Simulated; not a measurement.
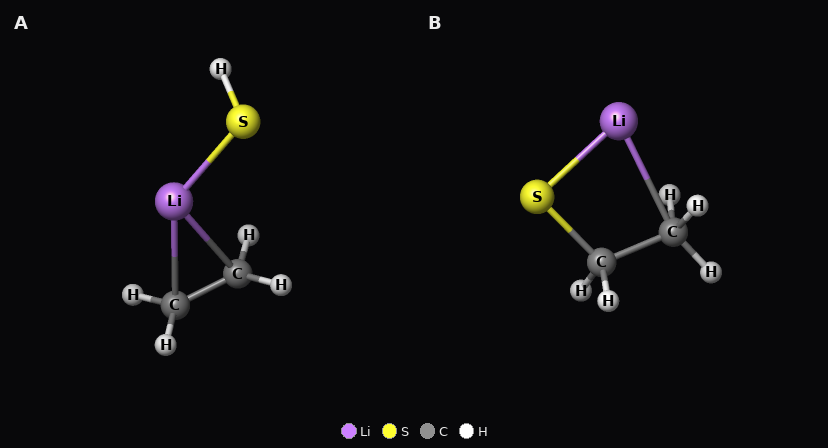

2 stationary structures of one formula. Geometries: PBE0-D4/def2-TZVP. Electronic energies: PBE0-D4/def2-TZVPP, without zero-point energy. No frequency run is at hand to confirm each as a minimum. Each is one conformer, not always the lowest.

Rank them by energy, lowest first.

B is lowest; A lies 49.5 kJ/mol above it.

Give E(B) − E(A) in kJ/mol at these levels too: PBE-D4/def2-TZVPP; RHF-CCSD(T) (frozen core)/def2-TZVPP; B3LYP-D4/def2-TZVPP; PBE0-D4/def2-TZVPP; r2SCAN-D4/def2-TZVPP; ωB97M-V/def2-TZVPP; PBE0-D4/def2-TZVP.

```csv
level,E(B) − E(A) (kJ/mol)
PBE-D4/def2-TZVPP,−41.4
RHF-CCSD(T) (frozen core)/def2-TZVPP,−33.0
B3LYP-D4/def2-TZVPP,−27.2
PBE0-D4/def2-TZVPP,−49.5
r2SCAN-D4/def2-TZVPP,−41.0
ωB97M-V/def2-TZVPP,−37.5
PBE0-D4/def2-TZVP,−49.4
```

Time and hardware: 14 timed runs behind this (inputs of 9 atoms) took 3.7 to 95 s of wall time each (median 6.5 s), on 2 threads of Intel Xeon Platinum 8175M. The hosts were shared, so the times are rough. The program was a development build.
